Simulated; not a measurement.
Consider CH3Cl3Si···F3HSi.

```xyz
13

Si   -0.7404    1.1065   -1.1587
H     0.2778   -2.7458   -0.4638
Cl    0.6418    0.0872   -2.2621
Cl   -1.9930   -0.2645   -0.3023
Cl   -1.8458    2.2517   -2.4310
Si    0.6152   -2.4822    0.9308
C     0.0720    2.1413    0.1248
F     1.1070   -0.9963    1.1304
F     1.7786   -3.4300    1.4070
F    -0.6192   -2.7185    1.8763
H    -0.6839    2.6744    0.7048
H     0.6564    1.5072    0.7935
H     0.7335    2.8691   -0.3496
```

The product side of a reaction path; geometry: PBE0-D4/def2-TZVP.

Level of theory: RKS PBE0-D4/def2-TZVPP.

> What will maps of the electron density and electron localisation function show?

C–Si (1.84 Å): ρ is about 1 e/Å³ halfway; the ELF peaks at about 0.95 between the atoms (localised, covalent bonding).
Si–Cl (2.04 Å): ρ is about 0.95 e/Å³ halfway; the ELF peaks at about 0.85 between the atoms (a polar covalent bond).
C–H (1.09 Å): ρ is about 2 e/Å³ halfway; the ELF climbs to about 1 towards the hydrogen, as it does in any bond to H: an ordinary covalent bond to hydrogen.

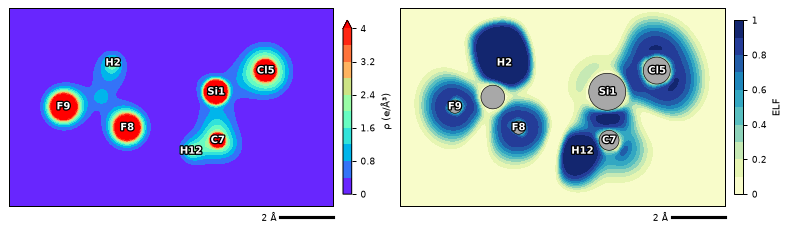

Computed electron density and electron localisation function on the plane of atoms Si1, C7 and H12, in this order. Grey discs cover the atomic cores in the ELF map. 

A run of the PBE0-D4/def2-TZVPP calculation behind this (13 atoms in its input) needed 17 s on one NVIDIA H100 GPU, with 2 threads of AMD EPYC 7R13. Command: `dft run in.yaml --threads 2 --pin off --events-out ev --progress --plain --max-ram 32768MiB --backend cuda --devices 0, --max-vram 18GiB`. The host and GPU were shared, so the time is rough. The program was a development build.
